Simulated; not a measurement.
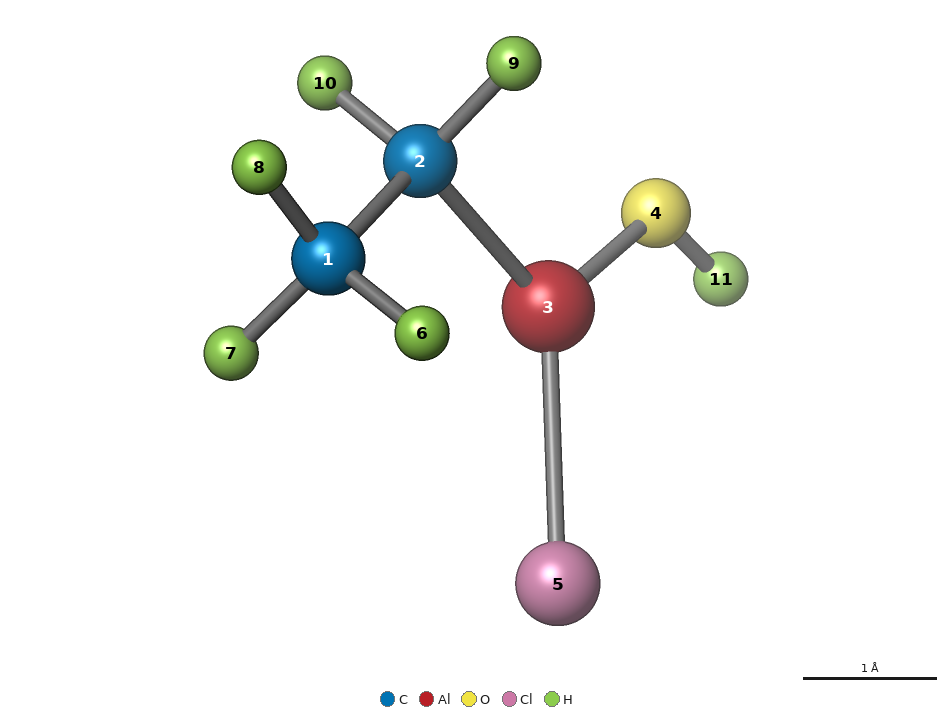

Orthographic view. Depth is shown by fading: the farther an atom, the more it takes the colour of the background. Computed geometry: PBE0-D4/def2-TZVP optimisation.

Write the connection table.

C1: C2, H6, H7, H8
C2: C1, Al3, H9, H10
Al3: C2, O4, Cl5
O4: Al3, H11
Cl5: Al3
H6: C1
H7: C1
H8: C1
H9: C2
H10: C2
H11: O4

A run of the PBE0-D4/def2-TZVP relaxation behind this (11 atoms in its input) took 62 s (wall time) on 4 threads of Arm Neoverse V2. The host was shared with other jobs. The program was a development build.
